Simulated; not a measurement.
# A defect in a wire: (4,0) C nanotube, B and B in place of neighbours C and C, part 2 of 4

Wanted: the relaxed defect and the transmission past it, beside the channels of the perfect wire.

DFT PBE, plane waves, PAW; relaxation of a wire's period (the session's first sound run).

So far. Step 2 (Relaxation of atoms and period): The cell's length comes to 4.216 Å with spin left out.

**3. Bands of the perfect wire**

This step: DFT PBE, plane waves, PAW; channels and complex bands of a perfect wire.

At the relaxed period the Bloch states of the perfect wire are found at each energy: those that move forward count the open channels, and those that decay describe how a disturbance dies away inside the wire itself. An energy step of 0.035 eV is under the 0.039 eV that the program asks for its thermal average at 300 K.

Contents of input.yaml:

```yaml
crystal:
  lattice:
    - [9.932, 0.0, 0.0]
    - [0.0, 9.932, 0.0]
    - [0.0, 0.0, 4.2163403196]
  atoms:
    - { symbol: C, position: [0.330192775, 0.499977252, 0.002066957] }
    - { symbol: C, position: [0.499977252, 0.669761728, 0.002066957] }
    - { symbol: C, position: [0.499977252, 0.330192775, 0.002066957] }
    - { symbol: C, position: [0.669761728, 0.499977252, 0.002066957] }
    - { symbol: C, position: [0.330192775, 0.499977252, 0.331266377] }
    - { symbol: C, position: [0.499977252, 0.669761728, 0.331266377] }
    - { symbol: C, position: [0.499977252, 0.330192775, 0.331266377] }
    - { symbol: C, position: [0.669761728, 0.499977252, 0.331266377] }
    - { symbol: C, position: [0.37990611, 0.620048393, 0.502107724] }
    - { symbol: C, position: [0.37990611, 0.37990611, 0.502107724] }
    - { symbol: C, position: [0.620048393, 0.620048393, 0.502107724] }
    - { symbol: C, position: [0.620048393, 0.37990611, 0.502107724] }
    - { symbol: C, position: [0.37990611, 0.620048393, 0.83122561] }
    - { symbol: C, position: [0.37990611, 0.37990611, 0.83122561] }
    - { symbol: C, position: [0.620048393, 0.620048393, 0.83122561] }
    - { symbol: C, position: [0.620048393, 0.37990611, 0.83122561] }
kpoints:
  mp_grid: { grid: [1, 1, 19] }
scf:
  occupations: { method: fermi_dirac, width: 0.05 }
hamiltonian:
  xc: pbe
output:
  transmission:
    e_range: [-1.26, 1.26]
    de: 0.035
    kmesh: [1, 1]
    reduced_basis: true
    leads: [[0, 0]]
basis:
  ecutwfc: "350 eV"
```

On the command line:

```console
> dft run input.yaml --threads 4 --pin off --max-ram 16384MiB --backend cpu --events-out ev --progress --plain --runs-dir out
```

Numbers of over 12 decimals in the logs are rounded to 6 here.

What it wrote:

```text
Warning: basis.ecutwfc = 350 eV is below the records' recommended 420 eV, and the density's cutoff is lower with it unless basis.ecutrho_ratio is high enough to keep the records' density cutoff: compare with a run at a higher cutoff
[...]
Crystal: 16 atoms, lattice volume = 415.919 Å³
Basis set: ecut = 350 eV, 6209 PW (Γ)
Bands: 48, of which v1, the nominal top of the filled ones, is band 32 counted from 1 (31 counted from 0)
Symmetry: 16 space group operations
[...]
k-points: 10 of 19
[...]
SCF iter   1: F=—  HF=-4002.728136 eV  |F-HF|=—  |Δ(HF+E_count)|=         —  Δρ=7.22e-3  dr2=1.55e-1  ethr=1.77e-3  ⟨swp⟩=10.9  Hψ=3027  notcnv=0  defer=59
[...]
SCF iter   7: F=-4002.708173 eV  HF=-4002.708173 eV  |F-HF|=2.98e-9  |Δ(HF+E_count)|=   4.93e-8  Δρ=1.10e-6  dr2=7.24e-9  ethr=1.56e-10  ⟨swp⟩=19.3  Hψ=2603  notcnv=0
SCF 1 converged in 7 iterations: F = -4002.708173 eV  dr2 = 7.24e-9
[...]
transmission: 7 of 7 steps passed
SCF converged after 7 iterations
Free energy (F): -4002.708173 eV
[...]
Internal energy: -4002.685812 eV  (E = F + TS)
E sigma→0 (E₀):  -4002.696993 eV
Entropy (-TS):   -0.022361 eV (-1.398 meV/atom)
Fermi energy:    -1.683816 eV
[...]
--- Band table (eV; the first three rows and the last of 10) ---
  k-point 0: bands = [... 28 lower, -2.8626, -2.4055, -2.3884, -1.0439, -1.0439, -0.7493, -0.7493, 2.7795, ... 12 higher]
  k-point 1: bands = [... 28 lower, -2.6406, -2.3954, -2.3793, -1.3125, -1.3125, -0.4942, -0.4942, 2.7352, ... 12 higher]
  k-point 2: bands = [... 28 lower, -2.3671, -2.3512, -2.3082, -1.6992, -1.6992, -0.1455, -0.1455, 2.6082, ... 12 higher]
  k-point 9: bands = [... 28 lower, -4.2270, -4.2270, -1.9904, -1.9823, -0.0055, 0.3539, 1.8459, 1.8951, ... 12 higher]
--- Transmission ---
  basis      : 725 plane waves across, 7 finite elements along
  points     : 1, standing for a mesh of 1 x 1
  filling    : by the input's occupations and mesh, since the crystals that have channels conduct as metals do. If one of these is a semiconductor, that mesh has misplaced its level
  energies   : 73 from -1.260000 to 1.260000 eV about the Fermi level, 0.035000 eV apart; the leads are filled to 0.000000 eV, and channels, transmission and decay are at 0.000000 eV
  crystal 0  : C16, at the sites [0, 0], period 4.2163 Å: whole cells are its period
    offset         : up to 0.0000 Å between an atom of the period and one for which it stands
    filled         : 5.9 meV over the level at which it is neutral
    channels       : 3.000000e0 a spin
    conductance    : 2.3564e14 S/m² at 300 K; may be off by some 0.0 % by where its bands' edges are placed, 0.0 % from the distance to neutral
```

Elapsed: 7.4 min, on 4 threads of Arm Neoverse V1, shared host; peak memory 4.7 GiB; 26 min of CPU time.

Reading the cycles: dr2 is the Hartree energy of the density residual (eV), the measure of convergence; HF is the Harris–Foulkes estimate of the energy, which meets the free energy F at convergence.

This step gave:

```yaml
energy_at_zero_smearing: -4002.6970 eV
channels_at_the_energy_nearest_the_fermi_level_one_spin: 3
conductance_of_the_lead_as_this_run_defines_it: 3.000 G₀
band_gap: 0 eV
```

Table of open channels of the lead, one spin by energy, zero at the Fermi level:

```tsv
energy (eV)	open channels of the lead, one spin
-1.2600	2
-1.0150	3
-0.7350	3
-0.4900	5
-0.2450	3
0.0000	3
0.2450	3
0.4900	3
0.7350	1
1.0150	3
1.2600	3
```

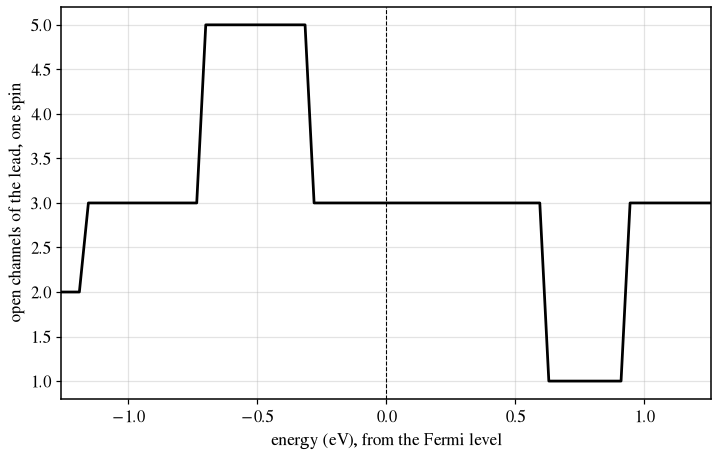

Open channels of the lead, one spin against energy.

The slowest values at each energy, most degenerate partners merged, listed up to 1.5 1/Å. Table of Im kz of the slowest decaying states by energy, zero at the Fermi level:

```tsv
energy (eV)	decay 1 (Å⁻¹)	decay 2 (Å⁻¹)	decay 3 (Å⁻¹)	decay 4 (Å⁻¹)
-1.015	0.270	0.360	0.402	0.415
-0.490	0.334	0.418	0.477	0.545
0.000	0.323	0.324	0.374	0.461
0.490	0.401	0.434	0.437	0.496
1.015	0.419	0.473	0.477	0.522
```

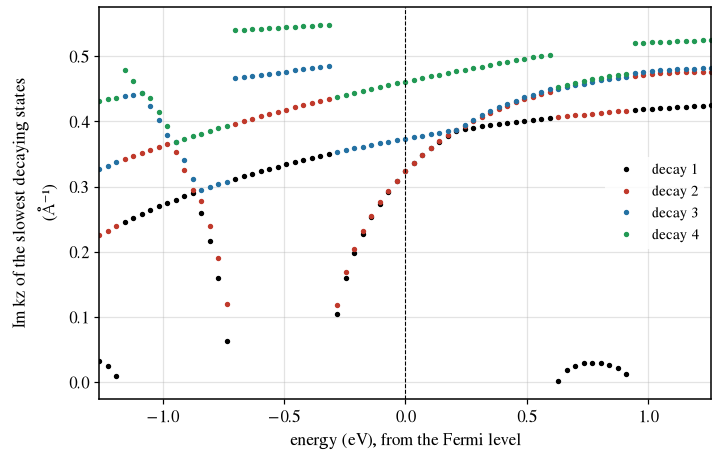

Im kz of the slowest decaying states against energy.

By hand: the program gives 2.3564 × 10^14 S/m² over the cell's cross-section of 98.64 Å² = 9.864 × 10^-19 m², so one cell conducts 2.324 × 10^-4 S. Divided by G0 = 2e²/h = 7.748 × 10^-5 S this is 3.00 G0, a resistance of 4.30 kΩ.

At the computed energy nearest the Fermi level there are 3 channels a spin, and the thermal average gives 3.00 G₀.

(Continued in part 3 of 4.)

[Logs are printed without paths, hosts, clocks, repeated set-up lines and the standing remarks that a program may print on its own settings, such as how far it seeks lower states.]

[Hosts, paths, dates, database ids (printed as entryN), source tags and the programs' standing remarks are cut or masked in the printed files.]
